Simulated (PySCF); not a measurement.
# C$_{3}$H$_{2}$N$_{2}$ (SMILES N#CCC#N): what the fields show

```xyz
7

N     0.0234    2.2242    0.9139
C    -0.1712    1.1757    0.5085
C    -0.4208   -0.1542   -0.0052
C     0.7872   -0.9482    0.0646
N     1.7386   -1.5753    0.1180
H    -1.2048   -0.6323    0.5923
H    -0.7490   -0.0850   -1.0482
```

Geometry: GFN2-xTB.

Method: PBE0/pcSseg-1, SCF density, gas phase, non-relativistic in PySCF 2.14.0.

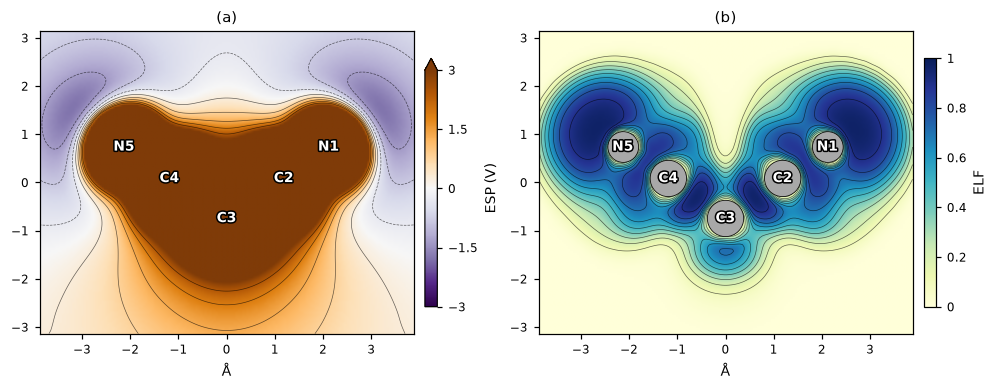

Figure 1. (a) molecular electrostatic potential; (b) ELF on the plane of atoms C2, C3 and C4. Grey discs cover the atomic cores in the ELF map.

Q: Interpret the plot.

A: The section cuts through N and C sites.
C–N (1.14 Å): the ELF peaks at about 0.90 between the atoms: a multiple bond.
C–C (1.45 Å): the ELF peaks at about 0.95 between the atoms; a covalent bond.
The ELF also peaks beside N5 and N1, away from the bonds: lone-pair regions.
In this plane, outside the dense part of the molecule, the potential is most negative (−1.8 V) near N1 and N5.

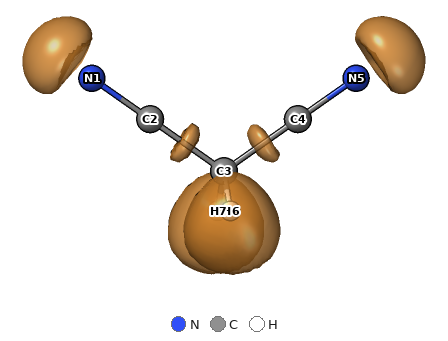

Figure 2. Isosurface of the electron localisation function at 0.9 (orange), seen across its widest extent. Core shells and regions of very low density are left out.

Q: What do the ELF domains correspond to?

A: The ELF exceeds this value in two regions between bonded C–C atoms (shared pairs), two regions around hydrogen nuclei and two lobes on N, pointing away from the bonds (lone pairs).

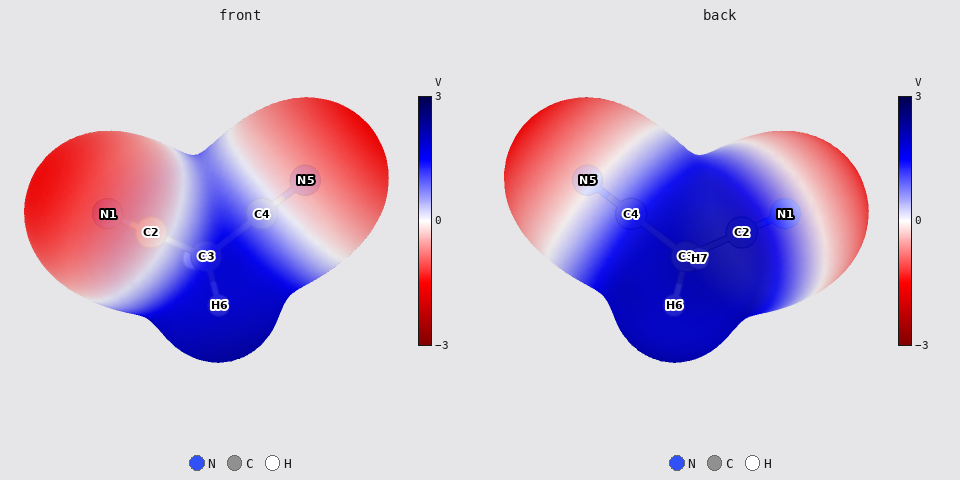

Figure 3. The electrostatic potential painted on the density surface at 0.002 e/bohr³, seen from the front and from behind; the colour scale runs from red (negative) to blue (positive).

Q: Describe the electrostatic potential map.

A: The most negative region (about −1.5 V) lies over N1 and N5, the most positive (about +2.2 V) over H6 and H7.

Q: How polar is the molecule by this calculation?

A: Its dipole moment is 4.00 D.

Cost: the PBE0/pcSseg-1 NMR shielding run behind this (7 atoms in its input) took 20 s (wall time) on one thread (processor not recorded).
